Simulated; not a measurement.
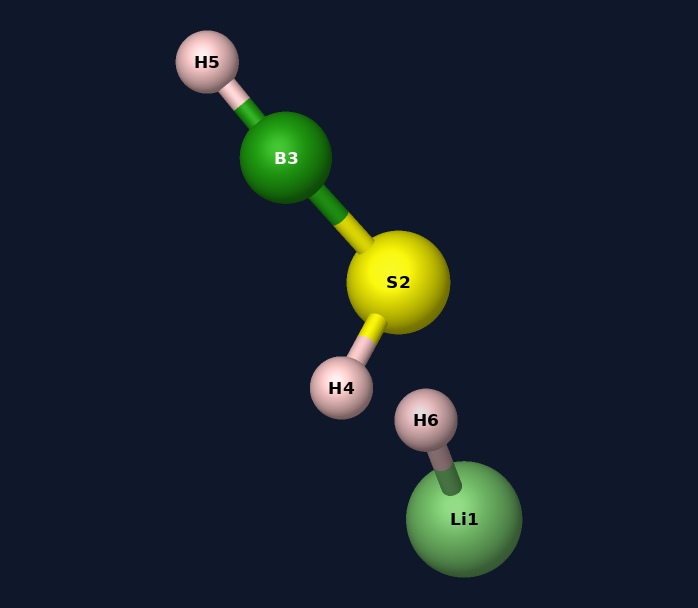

Numbered structure. The species has charge +1 and is a spin singlet. The geometry was computed by an optimisation with PBE0-D4/def2-TZVP. No frequency run is at hand to confirm it as a minimum.

Give these bond angles: B3–S2–H4, S2–B3–H5.

```tsv
angle	degrees
B3–S2–H4	95.4
S2–B3–H5	160.7
```

Run time: the PBE0-D4/def2-TZVP run behind this (6 atoms in its input) needed 9 s of wall time on 2 threads of AMD EPYC 9R45. The host was shared with other jobs. The program was a development build.
